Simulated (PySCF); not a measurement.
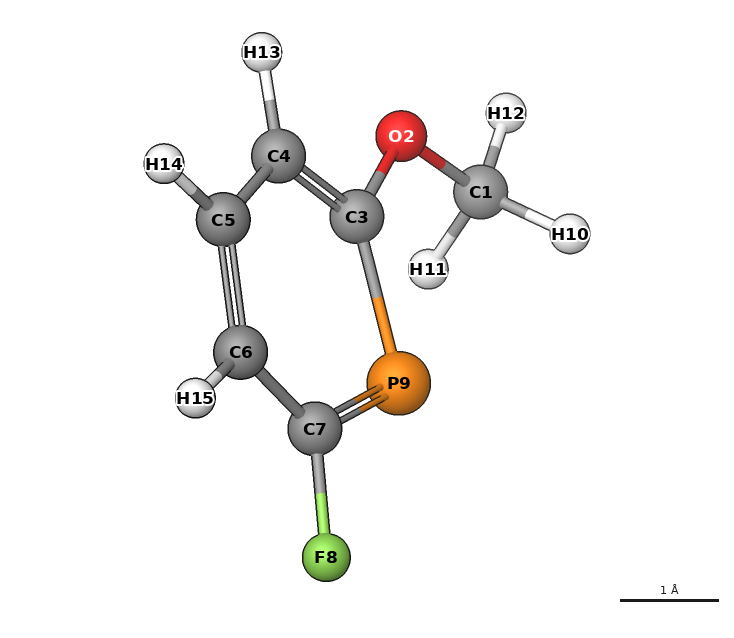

The view is orthographic, and the bar gives the scale. The computed structure is the end point of a GFN2-xTB optimisation. No frequency run is at hand to confirm it as a minimum.

Give an XYZ file in the frame of the picture: x to the right, y up, z towards the viewer, origin at the mean of the atomic positions.

```xyz
15
C6H6FOP
C    1.41   0.68  -2.34
O    0.59   1.25  -1.34
C    0.14   0.43  -0.36
C   -0.66   1.04   0.59
C   -1.22   0.39   1.67
C   -1.05  -0.96   1.91
C   -0.29  -1.74   1.07
F   -0.17  -3.06   1.38
P    0.57  -1.28  -0.37
H    2.32   0.25  -1.90
H    0.87  -0.11  -2.88
H    1.66   1.48  -3.02
H   -0.83   2.10   0.46
H   -1.83   0.96   2.36
H   -1.51  -1.43   2.77
```

The PBE0/pcSseg-1 NMR shielding run behind this (15 atoms in its input) took 29 s of wall time on one thread of Intel Xeon Platinum 8488C, with a peak memory of 0.93 GiB. The host was shared with other jobs, which can slow a run.
